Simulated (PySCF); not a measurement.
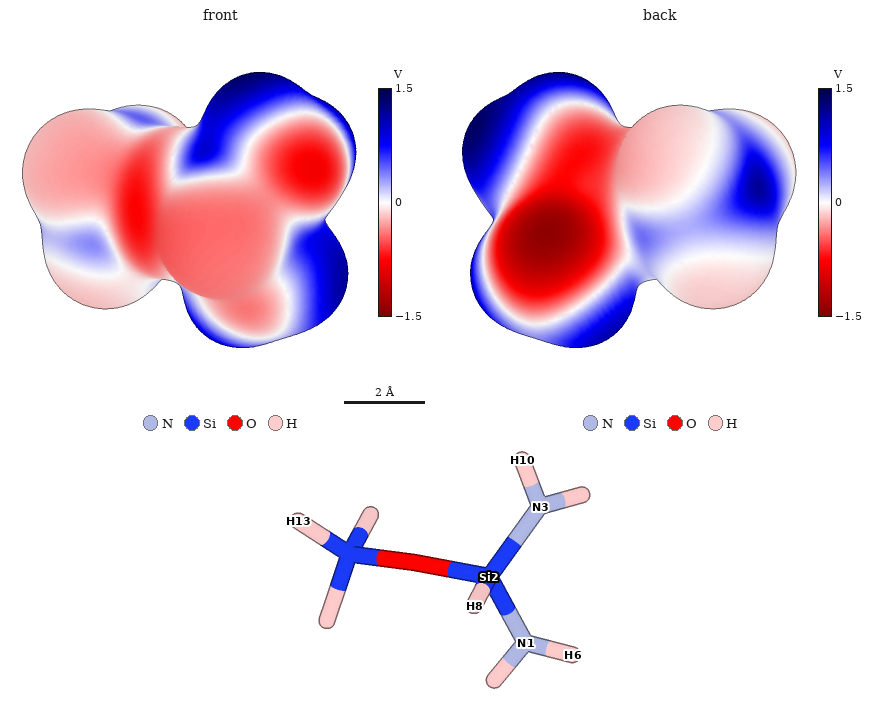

*H8N2OSi2 (SMILES N[SiH](N)O[SiH3]). The electrostatic potential painted on the density surface at 0.001 e/bohr³, seen from the front and from behind; red is negative and blue positive. The bare structure is drawn below in the same view.*

Geometry: GFN2-xTB, MD frame at 250 fs, 200 K.

Computed with PBE0/pcSseg-1, SCF density, gas phase, non-relativistic (PySCF 2.14.0).

Input

```
{"job": {"kind": "nmr", "xc": "PBE0", "basis": "pcSseg-1", "pop": false}, "charge": 0, "multiplicity": 1}
N     -1.525100     1.451000     0.600200
Si    -1.100400    -0.258800     0.626300
N     -1.840600    -1.039000    -0.679600
O      0.539000    -0.286100     0.487200
Si     2.099700     0.017900     0.132800
H     -2.501300     1.612700     0.630600
H     -0.934000     2.070400     1.103300
H     -1.370300    -0.750700     1.996400
H     -2.386000    -0.724600    -1.459500
H     -1.542400    -1.976900    -0.963200
H      2.192700     0.224300    -1.246400
H      2.523900     1.170200     0.872600
H      2.795600    -1.156200     0.576400
```

Command:

```sh
OMP_NUM_THREADS=1 python probes_run.py task.json out
```

Describe the electrostatic potential map.

Answer. The most negative region (about −1.4 V) lies over N1, the most positive (about +1.4 V) over H9 and H10. N1 is a likely acceptor of a hydrogen bond.

Time and hardware: the PBE0/pcSseg-1 NMR shielding run behind this (13 atoms in its input) took 29 s (wall time) on one thread of Intel Xeon Platinum 8175M, with a peak memory of 0.68 GiB. The host was shared with other jobs, which can slow a run.
